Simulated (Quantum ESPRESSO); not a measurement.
## Single-point calculation, with input and output: GaP (part 1 of 2)

- system: GaP (2 atoms in the cell)
- method: Kohn-Sham DFT of a periodic cell, PBEsol, PseudoDojo 0.4.1 SR PBEsol standard, no spin polarisation (Quantum ESPRESSO 7.5)

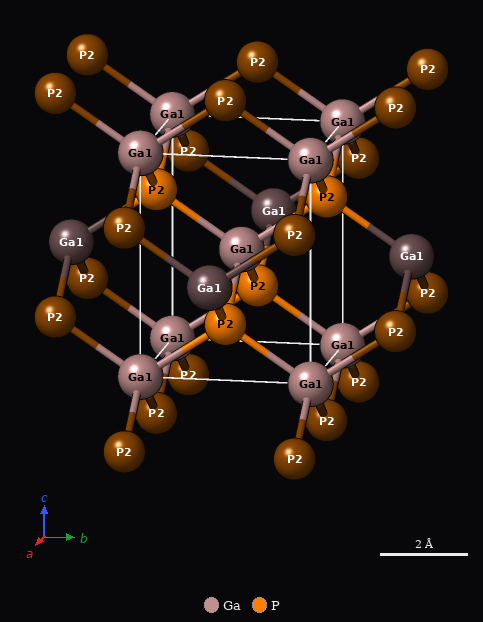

*The structure as given in the input (ball-and-stick view of the cell 2 times as large as that of the calculation, set on its symmetry axes, seen slightly off an axis; neighbours outside the cell are drawn fainter; atoms are numbered from 1 in the order of the input).*

Near neighbours in the crystal (not all of them lie inside the picture): Ga has 4 P at 2.40 Å; P has 4 Ga at 2.40 Å.

Results in brief

- outcome: converged
- space group (tolerance 0.01 Å): I-4m2 (119)
- electrons treated: 18
- free energy: −2266.7147 eV
- Fermi energy: 7.612 eV
- gap on the k-point mesh: 1.02 eV
- pressure: −4.18 GPa
- largest force (length of the vector): under 0.001 eV/Å
- hardware: 1 thread of Intel Xeon @ 2.90GHz (Ice Lake), 176 GiB of memory available, shared host
- wall time: 68 s
- peak memory: 0.1 GiB

Input file
```
&CONTROL
  calculation = 'scf'
  prefix = 'pwscf'
  outdir = './tmp'
  pseudo_dir = './pseudo'
  tprnfor = .true.
  tstress = .true.
  disk_io = 'nowf'
/
&SYSTEM
  ibrav = 0
  nat = 2
  ntyp = 2
  ecutwfc = 80
  nbnd = 15
  occupations = 'smearing'
  smearing = 'gaussian'
  degauss = 0.00073499
/
&ELECTRONS
  conv_thr = 4d-10
  electron_maxstep = 120
  mixing_beta = 0.5
/
ATOMIC_SPECIES
Ga    69.7230 Ga.upf
P     30.9738 P.upf
CELL_PARAMETERS angstrom
   0.0000000000    2.8293000000    2.6542450000
   2.8293000000    0.0000000000    2.6542450000
   2.8293000000    2.8293000000    0.0000000000
ATOMIC_POSITIONS crystal
Ga     0.0000000000    0.0000000000    0.0000000000
P      0.2500000000    0.2500000000    0.2500000000
K_POINTS automatic
8 8 8 0 0 0
```

Launch command:
```bash
OMP_NUM_THREADS=1 pw.x -in pw.in > pw.out
```

What the program printed
```
This program is part of the open-source Quantum ESPRESSO suite
     for quantum simulation of materials; please cite
         "P. Giannozzi et al., J. Phys.:Condens. Matter 21 395502 (2009);
         "P. Giannozzi et al., J. Phys.:Condens. Matter 29 465901 (2017);
         "P. Giannozzi et al., J. Chem. Phys. 152 154105 (2020);
          URL
     in publications or presentations arising from this work. More details at

     Message from routine setup:
     using ibrav=0 with symmetry is DISCOURAGED, use correct ibrav instead

     G-vector sticks info
     --------------------
     sticks:   dense  smooth     PW     G-vecs:    dense   smooth      PW
     Sum        1199    1199    361                27729    27729    4467

     Using Slab Decomposition

     bravais-lattice index     =            0
     lattice parameter (alat)  =       7.3311  a.u.
     unit-cell volume          =     286.7646 (a.u.)^3
     number of atoms/cell      =            2
     number of atomic types    =            2
     number of electrons       =        18.00
     number of Kohn-Sham states=           15
     kinetic-energy cutoff     =      80.0000  Ry
     charge density cutoff     =     320.0000  Ry
     scf convergence threshold =      4.0E-10
     mixing beta               =       0.5000
     number of iterations used =            8  plain     mixing
     Exchange-correlation= PBESOL
                           (   1   4  10   8   0   0   0)

     celldm(1)=   7.331055  celldm(2)=   0.000000  celldm(3)=   0.000000
     celldm(4)=   0.000000  celldm(5)=   0.000000  celldm(6)=   0.000000

     crystal axes: (cart. coord. in units of alat)
               a(1) = (   0.000000   0.729309   0.684185 )
               a(2) = (   0.729309   0.000000   0.684185 )
               a(3) = (   0.729309   0.729309   0.000000 )

     reciprocal axes: (cart. coord. in units 2 pi/alat)
               b(1) = ( -0.685581  0.685581  0.730797 )
               b(2) = (  0.685581 -0.685581  0.730797 )
               b(3) = (  0.685581  0.685581 -0.730797 )

     PseudoPot. # 1 for Ga read from file:
     Ga.upf
     Pseudo is Norm-conserving + core correction, Zval = 13.0
     Generated using ONCVPSP code by D. R. Hamann
     Using radial grid of 1902 points,  6 beta functions with:
                l(1) =   0
                l(2) =   0
                l(3) =   1
                l(4) =   1
                l(5) =   2
                l(6) =   2

     PseudoPot. # 2 for P  read from file:
     P.upf
     Pseudo is Norm-conserving + core correction, Zval =  5.0
     Generated using ONCVPSP code by D. R. Hamann
     Using radial grid of 1298 points,  6 beta functions with:
                l(1) =   0
                l(2) =   0
                l(3) =   1
                l(4) =   1
                l(5) =   2
                l(6) =   2

     atomic species   valence    mass     pseudopotential
     Ga               13.00    69.72300     Ga( 1.00)
     P                 5.00    30.97380     P ( 1.00)

      8 Sym. Ops. (no inversion) found

   Cartesian axes

     site n.     atom                  positions (alat units)
         1        Ga     tau(   1) = (   0.0000000   0.0000000   0.0000000  )
         2        P      tau(   2) = (   0.3646544   0.3646544   0.3420924  )

     number of k points=    59  Gaussian smearing, width (Ry)=  0.0007
                       cart. coord. in units 2pi/alat
        k(    1) = (   0.0000000   0.0000000   0.0000000), wk =   0.0039062
        k(    2) = (   0.0856976   0.0856976  -0.0913496), wk =   0.0312500
        k(    3) = (   0.1713952   0.1713952  -0.1826992), wk =   0.0312500
        k(    4) = (   0.2570928   0.2570928  -0.2740488), wk =   0.0312500
        k(    5) = (  -0.3427904  -0.3427904   0.3653984), wk =   0.0156250
        k(    6) = (   0.1713952   0.0000000   0.0000000), wk =   0.0156250
        k(    7) = (   0.2570928   0.0856976  -0.0913496), wk =   0.0625000
        k(    8) = (   0.3427904   0.1713952  -0.1826992), wk =   0.0625000
        k(    9) = (  -0.2570928  -0.4284880   0.4567480), wk =   0.0625000
        k(   10) = (  -0.1713952  -0.3427904   0.3653984), wk =   0.0625000
        k(   11) = (  -0.0856976  -0.2570928   0.2740488), wk =   0.0625000
        k(   12) = (   0.0000000  -0.1713952   0.1826992), wk =   0.0312500
        k(   13) = (   0.3427904   0.0000000   0.0000000), wk =   0.0156250
        k(   14) = (   0.4284880   0.0856976  -0.0913496), wk =   0.0625000
        k(   15) = (  -0.1713952  -0.5141856   0.5480975), wk =   0.0625000
        k(   16) = (  -0.0856976  -0.4284880   0.4567480), wk =   0.0625000
        k(   17) = (   0.0000000  -0.3427904   0.3653984), wk =   0.0312500
        k(   18) = (   0.5141856   0.0000000  -0.0000000), wk =   0.0156250
        k(   19) = (  -0.0856976  -0.5998831   0.6394471), wk =   0.0625000
        k(   20) = (  -0.0000000  -0.5141856   0.5480975), wk =   0.0312500
        k(   21) = (  -0.6855807   0.0000000   0.0000000), wk =   0.0078125
        k(   22) = (   0.0000000   0.0000000   0.1826992), wk =   0.0078125
        k(   23) = (   0.1713952   0.1713952   0.0000000), wk =   0.0156250
        k(   24) = (   0.2570928   0.2570928  -0.0913496), wk =   0.0312500
        k(   25) = (  -0.3427904  -0.3427904   0.5480975), wk =   0.0312500
        k(   26) = (  -0.2570928  -0.2570928   0.4567480), wk =   0.0312500
        k(   27) = (  -0.1713952  -0.1713952   0.3653984), wk =   0.0312500
        k(   28) = (  -0.0856976  -0.0856976   0.2740488), wk =   0.0312500
        k(   29) = (   0.3427904   0.1713952  -0.0000000), wk =   0.0312500
        k(   30) = (  -0.2570928  -0.4284880   0.6394471), wk =   0.0625000
        k(   31) = (  -0.1713952  -0.3427904   0.5480975), wk =   0.0625000
        k(   32) = (  -0.0856976  -0.2570928   0.4567480), wk =   0.0625000
        k(   33) = (   0.0000000  -0.1713952   0.3653984), wk =   0.0312500
        k(   34) = (   0.3427904   0.0000000   0.1826992), wk =   0.0312500
        k(   35) = (  -0.1713952  -0.5141856   0.7307967), wk =   0.0312500
        k(   36) = (  -0.0856976  -0.4284880   0.6394471), wk =   0.0625000
        k(   37) = (   0.0000000  -0.3427904   0.5480975), wk =   0.0312500
        k(   38) = (  -0.2570928   0.5998831  -0.4567480), wk =   0.0625000
        k(   39) = (  -0.1713952   0.6855807  -0.5480975), wk =   0.0312500
        k(   40) = (  -0.6855807   0.1713952   0.0000000), wk =   0.0156250
        k(   41) = (  -0.1713952   0.5141856  -0.3653984), wk =   0.0312500
        k(   42) = (  -0.0856976   0.5998831  -0.4567480), wk =   0.0625000
        k(   43) = (  -0.6855807   0.0000000   0.1826992), wk =   0.0156250
        k(   44) = (   0.0000000   0.5141856  -0.3653984), wk =   0.0312500
        k(   45) = (   0.0000000   0.0000000   0.3653984), wk =   0.0078125
        k(   46) = (  -0.3427904  -0.3427904   0.7307967), wk =   0.0156250
        k(   47) = (  -0.2570928  -0.2570928   0.6394471), wk =   0.0312500
        k(   48) = (  -0.1713952  -0.1713952   0.5480975), wk =   0.0312500
        k(   49) = (  -0.0856976  -0.0856976   0.4567480), wk =   0.0312500
        k(   50) = (  -0.1713952  -0.3427904   0.7307967), wk =   0.0312500
        k(   51) = (  -0.0856976  -0.2570928   0.6394471), wk =   0.0625000
        k(   52) = (   0.0000000  -0.1713952   0.5480975), wk =   0.0312500
        k(   53) = (  -0.6855807   0.3427904   0.0000000), wk =   0.0156250
        k(   54) = (  -0.6855807   0.0000000   0.3653984), wk =   0.0078125
        k(   55) = (   0.0000000   0.0000000   0.5480975), wk =   0.0078125
        k(   56) = (  -0.1713952  -0.1713952   0.7307967), wk =   0.0156250
        k(   57) = (  -0.0856976  -0.0856976   0.6394471), wk =   0.0312500
        k(   58) = (  -0.6855807   0.5141856   0.0000000), wk =   0.0156250
        k(   59) = (   0.0000000   0.0000000  -0.7307967), wk =   0.0039062

     Dense  grid:    27729 G-vectors     FFT dimensions: (  45,  45,  45)

     Initial potential from superposition of free atoms

     starting charge      17.9974, renormalised to      18.0000
     Starting wfcs are   13 randomized atomic wfcs +    2 random wfcs

     Self-consistent Calculation

     iteration #  1     ecut=    80.00 Ry     beta= 0.50
     Davidson diagonalization with overlap
     ethr =  1.00E-02,  avg # of iterations =  4.6

     Threshold (ethr) on eigenvalues was too large:
     Diagonalizing with lowered threshold

     Davidson diagonalization with overlap
     ethr =  3.66E-04,  avg # of iterations =  2.5

     total energy              =    -166.58989051 Ry
     estimated scf accuracy    <       0.06550468 Ry

     iteration #  2     ecut=    80.00 Ry     beta= 0.50
     Davidson diagonalization with overlap
     ethr =  3.64E-04,  avg # of iterations =  2.0

     total energy              =    -166.60023285 Ry
     estimated scf accuracy    <       0.00608015 Ry

     iteration #  3     ecut=    80.00 Ry     beta= 0.50
     Davidson diagonalization with overlap
     ethr =  3.38E-05,  avg # of iterations =  5.2

     total energy              =    -166.60041014 Ry
     estimated scf accuracy    <       0.00111851 Ry

     iteration #  4     ecut=    80.00 Ry     beta= 0.50
     Davidson diagonalization with overlap
     ethr =  6.21E-06,  avg # of iterations =  2.4

     total energy              =    -166.60045010 Ry
     estimated scf accuracy    <       0.00001216 Ry

     iteration #  5     ecut=    80.00 Ry     beta= 0.50
     Davidson diagonalization with overlap
     ethr =  6.75E-08,  avg # of iterations =  2.9

     total energy              =    -166.60045414 Ry
     estimated scf accuracy    <       0.00000137 Ry

     iteration #  6     ecut=    80.00 Ry     beta= 0.50
     Davidson diagonalization with overlap
     ethr =  7.60E-09,  avg # of iterations =  2.0

     total energy              =    -166.60045440 Ry
     estimated scf accuracy    <       0.00000004 Ry

     iteration #  7     ecut=    80.00 Ry     beta= 0.50
     Davidson diagonalization with overlap
     ethr =  2.16E-10,  avg # of iterations =  3.1

     total energy              =    -166.60045441 Ry
     estimated scf accuracy    <       0.00000001 Ry

     iteration #  8     ecut=    80.00 Ry     beta= 0.50
     Davidson diagonalization with overlap
     ethr =  5.83E-11,  avg # of iterations =  2.1

     total energy              =    -166.60045441 Ry
     estimated scf accuracy    <          8.9E-09 Ry

     iteration #  9     ecut=    80.00 Ry     beta= 0.50
     Davidson diagonalization with overlap
     ethr =  4.92E-11,  avg # of iterations =  2.0

     End of self-consistent calculation

          k = 0.0000 0.0000 0.0000 (  3495 PWs)   bands (ev):

    -7.6057  -7.6057  -7.5951  -7.5201  -7.5185  -5.2563   6.7958   6.7958
     7.1090   8.2171  10.6687  10.8071  10.8071  15.2607  15.9886

          k = 0.0857 0.0857-0.0913 (  3479 PWs)   bands (ev):

    -7.6137  -7.6017  -7.5940  -7.5205  -7.5179  -5.0658   5.2402   6.5558
     6.8226   8.9946  10.9310  11.1164  11.3190  15.5174  15.9884

          k = 0.1714 0.1714-0.1827 (  3478 PWs)   bands (ev):

    -7.6369  -7.5932  -7.5865  -7.5206  -7.5151  -4.5254   3.0926   6.0981
     6.4600   8.7676  11.4812  11.6123  12.9481  15.6124  15.7162

          k = 0.2571 0.2571-0.2740 (  3464 PWs)   bands (ev):

    -7.6592  -7.5870  -7.5799  -7.5191  -7.5099  -3.7763   1.2966   5.7393
     6.1826   8.4025  11.4212  11.8688  14.6012  16.1433  17.0127

          k =-0.3428-0.3428 0.3654 (  3466 PWs)   bands (ev):

    -7.6681  -7.5852  -7.5777  -7.5179  -7.5070  -3.3249   0.4858   5.6092
     6.0833   8.2662  11.3312  11.8710  14.9371  17.1804  17.9811

          k = 0.1714 0.0000 0.0000 (  3469 PWs)   bands (ev):

    -7.6227  -7.5973  -7.5885  -7.5218  -7.5170  -5.0118   5.1893   6.2519
     6.4905   9.6197  10.2647  11.3939  11.8356  14.5773  16.3775

          k = 0.2571 0.0857-0.0913 (  3471 PWs)   bands (ev):

    -7.6403  -7.5891  -7.5820  -7.5237  -7.5147  -4.5946   3.6085   5.7566
     6.0088   9.7236  10.6444  12.1150  12.5672  14.5610  16.7007

          k = 0.3428 0.1714-0.1827 (  3474 PWs)   bands (ev):

    -7.6586  -7.5839  -7.5757  -7.5221  -7.5121  -3.9009   1.8406   5.1609
     5.7144   9.4507  11.1325  12.5470  13.2259  16.1141  17.1342

          k =-0.2571-0.4285 0.4567 (  3467 PWs)   bands (ev):
```
